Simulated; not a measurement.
**C3H9BSi: density, localisation and related maps**

```yaml
atoms:
  - { symbol: B, position_ang: [0.0776, 1.5465, 1.2547] }
  - { symbol: C, position_ang: [-0.1718, 0.0438, 0.9576] }
  - { symbol: C, position_ang: [-1.0299, -0.6298, 1.7782] }
  - { symbol: Si, position_ang: [0.6689, -0.8305, -0.5080] }
  - { symbol: C, position_ang: [0.1879, -0.0245, -2.1590] }
  - { symbol: H, position_ang: [0.8099, 2.2279, 0.5600] }
  - { symbol: H, position_ang: [-0.4766, 2.0655, 2.2088] }
  - { symbol: H, position_ang: [-1.2749, -1.7005, 1.6468] }
  - { symbol: H, position_ang: [-1.5249, -0.1181, 2.6245] }
  - { symbol: H, position_ang: [0.2739, -2.2937, -0.5024] }
  - { symbol: H, position_ang: [2.1702, -0.7451, -0.3325] }
  - { symbol: H, position_ang: [0.7210, -0.5128, -2.9999] }
  - { symbol: H, position_ang: [-0.9029, -0.1090, -2.3411] }
  - { symbol: H, position_ang: [0.4585, 1.0512, -2.1586] }
```

The calculation used RKS PBE/cc-pVDZ.

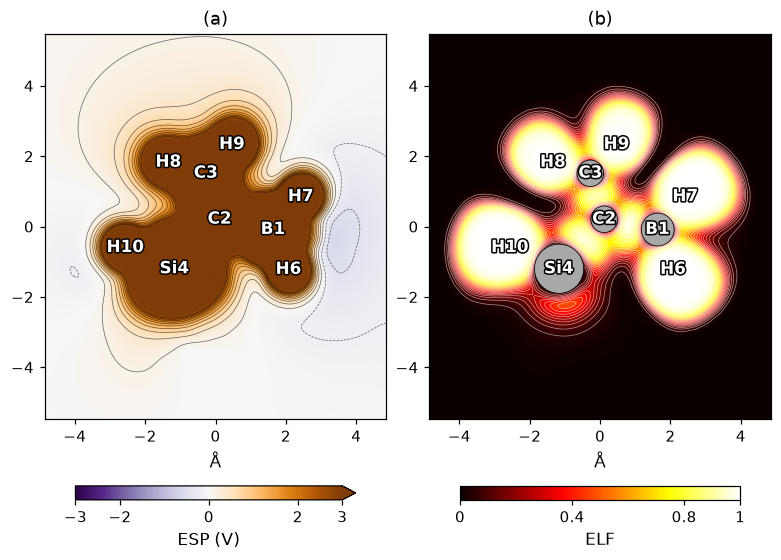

Figure 1. (a) molecular electrostatic potential; (b) ELF on the plane of atoms C2, Si4 and H10. Grey discs cover the atomic cores in the ELF map.

Question: What do the fields say about this system?

Answer: The section cuts through B, C, Si and H sites.
C–C (1.37 Å): the ELF peaks at about 0.90 between the atoms (localised, covalent bonding).
C–B (1.55 Å): the ELF peaks at about 1 between the atoms (a shared electron pair).
C–Si (1.90 Å): the ELF peaks at about 0.95 between the atoms, as expected for a covalent bond.
C–H (1.11 Å): the ELF climbs to about 1 towards the hydrogen, as it does in any bond to H (a covalent bond by its length).
B–H (1.22 Å): the ELF climbs to about 1 towards the hydrogen: a covalent bond by its length.
In this plane, outside the dense part of the molecule, the potential is most negative (−0.6 V) near H6.

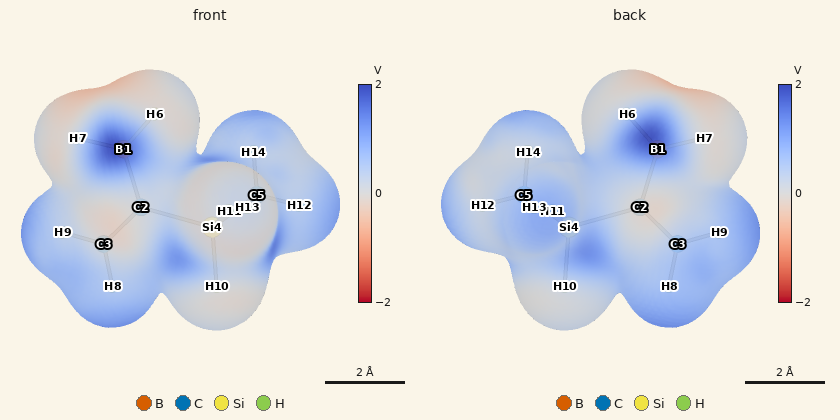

Figure 2. The molecular electrostatic potential painted on the density surface at 0.004 e/bohr³, seen from the front and from behind; the colour scale runs from red (negative) to blue (positive).

Question: Describe the electrostatic potential map.

Answer: The most negative region (about −0.5 V, or −12 kcal/mol for a unit charge) lies over H7, the most positive (about +1.8 V, or +42 kcal/mol for a unit charge) over B1.

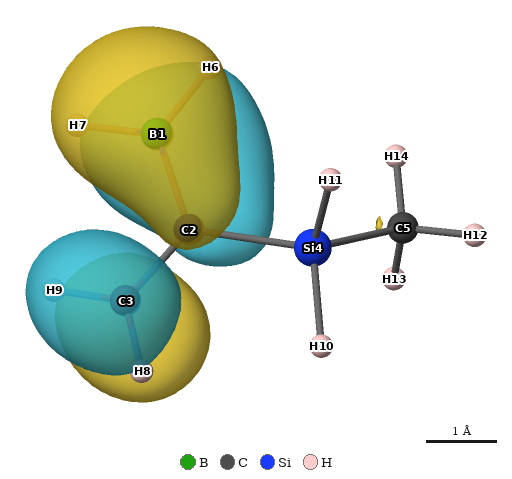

Figure 3. The LUMO at ±0.08 Å⁻³ᐟ² (yellow and cyan are the two phases), seen at a tilt.

Question: Describe this orbital and give its energy.

Answer: It lies mainly on B1 (about 40 %), C3 (about 30 %) and C2 (about 15 %). Its energy is −3.10 eV.

The PBE/cc-pVDZ relaxation behind this (14 atoms in its input) took 53 s on 2 threads of Arm Neoverse N1, with a peak memory of 0.16 GiB. Launch command: `dft run input.yaml --threads 2 --pin off --max-ram 3072MiB --backend cpu --events-out ev --progress --plain --runs-dir out`. The host was shared with other jobs. The program was a development build.
